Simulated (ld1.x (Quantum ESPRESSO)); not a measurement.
**Pseudopotential generation for La: ultrasoft, PBE**

Do these settings give a usable potential? It is generated, then checked for transferability, scattering, ghosts and hardness.

Method: ld1.x (Quantum ESPRESSO) 7.5, PBE, scalar-relativistic.

## Step 1: Starting point

Typed settings, in words:

| Property | Result |
| --- | --- |
| element | lanthanum (La, Z = 57) |
| type | ultrasoft |
| frozen core | [Kr] |
| valence charge | 21 |
| reference configuration | 4d10 4f0 5s2 5p6 5d1 6s2 6p0 |
| partial waves | 5s (bound): rcut 2.00, rcutus 2.20 bohr; 6s (bound): rcut 2.00, rcutus 2.20 bohr; 5p (bound): rcut 2.60, rcutus 3.45 bohr; 6p (bound, empty): rcut 2.60, rcutus 3.45 bohr; 4d (bound): rcut 1.05, rcutus 1.25 bohr; 5d (bound): rcut 1.05, rcutus 1.25 bohr; 4f (bound, empty): rcut 1.65, rcutus 2.20 bohr; 4f channel at 1.8 Ry: rcut 1.65, rcutus 2.20 bohr |
| local potential | all-electron potential smoothed inside 1.25 bohr (lloc = -1) |
| core correction | a·sin(br)/r model core, default radius (core density twice the valence density) |
| augmentation charge | PSQ, inside the norm-conserving radii |

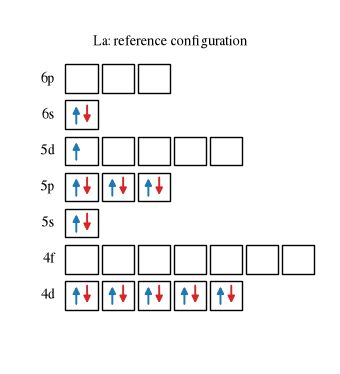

The outer shells as boxes. The arrows follow Hund's rule for the drawing; the calculation itself is spin-unpolarised.

An earlier all-electron run gives the scale for the radii.

All-electron outer shells of the reference configuration (PBE, scalar-relativistic, ld1.x):

```json
{"shell": "4s", "level (eV)": "-266.46", "outermost node (bohr)": "0.34", "outermost maximum (bohr)": "0.61"}
{"shell": "4p", "level (eV)": "-200.00", "outermost node (bohr)": "0.34", "outermost maximum (bohr)": "0.63"}
{"shell": "4d", "level (eV)": "-103.85", "outermost node (bohr)": "0.32", "outermost maximum (bohr)": "0.68"}
{"shell": "5s", "level (eV)": "-38.92", "outermost node (bohr)": "0.77", "outermost maximum (bohr)": "1.41"}
{"shell": "5p", "level (eV)": "-22.40", "outermost node (bohr)": "0.83", "outermost maximum (bohr)": "1.58"}
{"shell": "4f", "level (eV)": "-4.35", "outermost node (bohr)": "–", "outermost maximum (bohr)": "0.75"}
{"shell": "6s", "level (eV)": "-3.68", "outermost node (bohr)": "1.86", "outermost maximum (bohr)": "3.84"}
{"shell": "5d", "level (eV)": "-3.09", "outermost node (bohr)": "0.95", "outermost maximum (bohr)": "2.21"}
{"shell": "6p", "level (eV)": "-1.35", "outermost node (bohr)": "2.21", "outermost maximum (bohr)": "4.93"}
```

## Step 2: Generation

La.in reads:

```
 &input
   title='La', zed=57., rel=1, dft='PBE', iswitch=3,
   config='[Xe] 4f0 5d1 6s2 6p0',
   nld=4, rlderiv=3.75, eminld=-10.0, emaxld=5.0, deld=0.04
 /
 &inputp
   pseudotype=3, tm=.true., lloc=-1, rcloc=1.25,
   nlcc=.true.,
   which_augfun='PSQ', rmatch_augfun_nc=.true.,
   file_pseudopw='La.UPF', file_wfcaegen='ae.wfc', file_wfcncgen='nc.wfc', file_beta='beta', file_chi='chi', file_wfcusgen='us.wfc'
 /
8
5S  1  0   2.00   0.00  2.00  2.20  0.0
6S  2  0   2.00   0.00  2.00  2.20  0.0
5P  2  1   6.00   0.00  2.60  3.45  0.0
6P  3  1   0.00   0.00  2.60  3.45  0.0
4D  3  2  10.00   0.00  1.05  1.25  0.0
5D  4  2   1.00   0.00  1.05  1.25  0.0
4F  4  3   0.00   0.00  1.65  2.20  0.0
4F  4  3   0.00   1.80  1.65  2.20  0.0
 &test
   configts(1)='4d10 4f0 5s2 5p6 5d1 6s2 6p0'
 /
```

The run is started by

```bash
$ ld1.x < La.in > La.out
```

What the program wrote to La.out (without the banner and most projector matrices):

```text
     Program LD1 v.7.5
     --------------------------- All-electron run ----------------------------

     La
     scalar relativistic calculation

     atomic number is 57.00
     dft =PBE   lsd =0 sic =0 latt =0  beta=0.20 tr2=1.0E-14
     Exchange-correlation= PBE
                           (   1   4   3   4   0   0   0)
     mesh =1253 r(mesh) = 100.17801 a.u. xmin = -7.00 dx = 0.01250
     1 Ry =  13.60569312 eV, c = 137.03599908

     n l     nl                  e(Ry)          e(Ha)          e(eV)
     1 0     1S 1( 2.00)     -2848.2624     -1424.1312    -38752.5841
     2 0     2S 1( 2.00)      -453.4136      -226.7068     -6169.0067
     2 1     2P 1( 6.00)      -406.3601      -203.1801     -5528.8112
     3 0     3S 1( 2.00)       -96.9800       -48.4900     -1319.4804
     3 1     3P 1( 6.00)       -81.9569       -40.9784     -1115.0800
     4 0     4S 1( 2.00)       -19.5843        -9.7922      -266.4581
     4 1     4P 1( 6.00)       -14.6996        -7.3498      -199.9978
     3 2     3D 1(10.00)       -60.3798       -30.1899      -821.5086
     5 0     5S 1( 2.00)        -2.8608        -1.4304       -38.9238
     5 1     5P 1( 6.00)        -1.6464        -0.8232       -22.4001
     4 2     4D 1(10.00)        -7.6327        -3.8164      -103.8486
     4 3     4F 1( 0.00)        -0.3194        -0.1597        -4.3451
     5 2     5D 1( 1.00)        -0.2271        -0.1136        -3.0902
     6 0     6S 1( 2.00)        -0.2704        -0.1352        -3.6794
     6 1     6P 1( 0.00)        -0.0994        -0.0497        -1.3518

     final scf error:  7.1E-15 reached in  24 iterations

     Etot =  -16986.577802 Ry,   -8493.288901 Ha, -231114.164786 eV

     Ekin =   17968.644727 Ry,    8984.322364 Ha,  244475.865997 eV
     Encl =  -41108.807198 Ry,  -20554.403599 Ha, -559313.815392 eV
     Eh   =    6559.768131 Ry,    3279.884065 Ha,   89250.192146 eV
     Exc  =    -406.183462 Ry,    -203.091731 Ha,   -5526.407536 eV

     normalization and overlap integrals

     s(1S/1S) =  1.000000  <r> =   0.0251  <r2> =    0.0009  r(max) =   0.0161
     s(2S/2S) =  1.000000  <r> =   0.1074  <r2> =    0.0136  r(max) =   0.0914
     s(2P/2P) =  1.000000  <r> =   0.0942  <r2> =    0.0108  r(max) =   0.0729
     s(3S/3S) =  1.000000  <r> =   0.2852  <r2> =    0.0929  r(max) =   0.2610
     s(3P/3P) =  1.000000  <r> =   0.2832  <r2> =    0.0930  r(max) =   0.2546
     s(4S/4S) =  1.000000  <r> =   0.6542  <r2> =    0.4827  r(max) =   0.6108
     s(4P/4P) =  1.000000  <r> =   0.6931  <r2> =    0.5459  r(max) =   0.6341
     s(3D/3D) =  1.000000  <r> =   0.2600  <r2> =    0.0797  r(max) =   0.2111
     s(5S/5S) =  1.000000  <r> =   1.5570  <r2> =    2.7222  r(max) =   1.4112
     s(5P/5P) =  1.000000  <r> =   1.8039  <r2> =    3.6867  r(max) =   1.5792
     s(4D/4D) =  1.000000  <r> =   0.7675  <r2> =    0.6831  r(max) =   0.6750
     s(4F/4F) =  1.000000  <r> =   1.1808  <r2> =    1.8762  r(max) =   0.7460
     s(5D/5D) =  1.000000  <r> =   3.0007  <r2> =   10.8668  r(max) =   2.2132
     s(6S/6S) =  1.000000  <r> =   4.4227  <r2> =   22.1303  r(max) =   3.8361
     s(6P/6P) =  1.000000  <r> =   5.9851  <r2> =   41.0268  r(max) =   4.9256

     ------------------------ End of All-electron run ------------------------

     --------------------- Generating US pseudopotential ---------------------

      Generating local potential from pseudized AE potential:
      Matching radius rcloc =   1.2500

      Local pseudo, rcloc= 1.261 Estimated cut-off energy=    15.40 Ry

      Computing core charge for nlcc:

       r > 0.48 : true rho core
       r < 0.48 : rho core = a sin(br)/r    a=  55.38  b=   4.80

      Integrated core pseudo-charge :  13.04
      Wfc-us  5S rcutus= 2.186  Estimated cut-off energy=    11.17 Ry
      Wfc-us  6S rcutus= 2.186  Estimated cut-off energy=    21.30 Ry
      Wfc-us  5P rcutus= 3.428  Estimated cut-off energy=     7.54 Ry
      Wfc-us  6P rcutus= 3.428  Estimated cut-off energy=    14.12 Ry
      Wfc-us  4D rcutus= 1.261  Estimated cut-off energy=    76.85 Ry
      Wfc-us  5D rcutus= 1.261  Estimated cut-off energy=   135.39 Ry
      Wfc-us  4F rcutus= 2.186  Estimated cut-off energy=    33.56 Ry
      Wfc-us  4F rcutus= 2.186  Estimated cut-off energy=    30.22 Ry

     Q pseudized with Bessel functions
     Expected ecutrho=     551.8016 due to l1=  2   l2=  3

     ------------------- End of pseudopotential generation -------------------

     [... the all-electron block is printed once more ...]


     Computing logarithmic derivative in   3.76489
     Computing logarithmic derivative in   3.76489
     Computing the partial wave expansion
     R is outside the sphere for l=    0 j= 0.00
     R is outside the sphere for l=    0 j= 0.00
     R is outside the sphere for l=    1 j= 0.00
     R is outside the sphere for l=    1 j= 0.00
     R is outside the sphere for l=    2 j= 0.00
     R is outside the sphere for l=    2 j= 0.00
     R is outside the sphere for l=    3 j= 0.00
     R is outside the sphere for l=    3 j= 0.00

     ---------------------- Testing the pseudopotential ----------------------

     La
     scalar relativistic calculation

     atomic number is 57.00   valence charge is 21.00
     dft =PBE   lsd =0 sic =0 latt =0  beta=0.20 tr2=1.0E-14
     mesh =1253 r(mesh) = 100.17801 xmin = -7.00 dx = 0.01250

     n l     nl             e AE (Ry)        e PS (Ry)    De AE-PS (Ry)
     3 2     4D   1(10.00)       -7.63273       -7.63263       -0.00010
     4 3     4F   1( 0.00)       -0.31936       -0.31928       -0.00008
     1 0     5S   1( 2.00)       -2.86085       -2.86079       -0.00006
     2 1     5P   1( 6.00)       -1.64638       -1.64633       -0.00005
     4 2     5D   1( 1.00)       -0.22713       -0.22707       -0.00006
     2 0     6S   1( 2.00)       -0.27043       -0.27042       -0.00001
     3 1     6P   1( 0.00)       -0.09935       -0.09936        0.00000

     eps = 5.7E-15  iter =  6

     Etot =  -16986.577802 Ry,   -8493.288901 Ha, -231114.164786 eV
     Etotps =  -411.191265 Ry,    -205.595632 Ha,   -5594.542162 eV

     Ekin =     106.784352 Ry,      53.392176 Ha,    1452.875126 eV
     Encl =    -787.408425 Ry,    -393.704212 Ha,  -10713.237388 eV
     Ehrt =     287.631998 Ry,     143.815999 Ha,    3913.432703 eV
     Ecxc =     -77.055988 Ry,     -38.527994 Ha,   -1048.400121 eV
     (Ecc =     -36.452683 Ry,     -18.226341 Ha,    -495.964018 eV)
     Epseu=      58.856797 Ry,      29.428399 Ha,     800.787518 eV

     ---------------------- End of pseudopotential test ----------------------
```

It took 2.4 s on 1 thread, shared host. This counts the later configuration tests of the new file too.

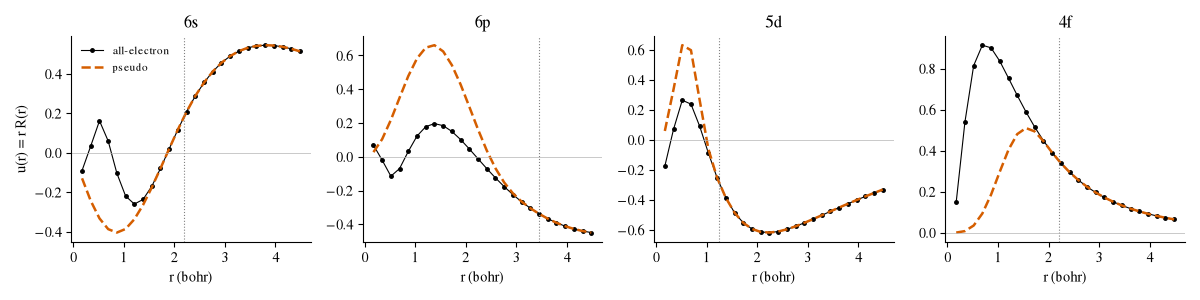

Bound waves of the atom and their pseudo partners (6s, 6p, 5d, 4f), with the matching radii dotted. The curves join 26 sampled radii, too few to resolve the innermost nodes.

[end of part 1 of 2]
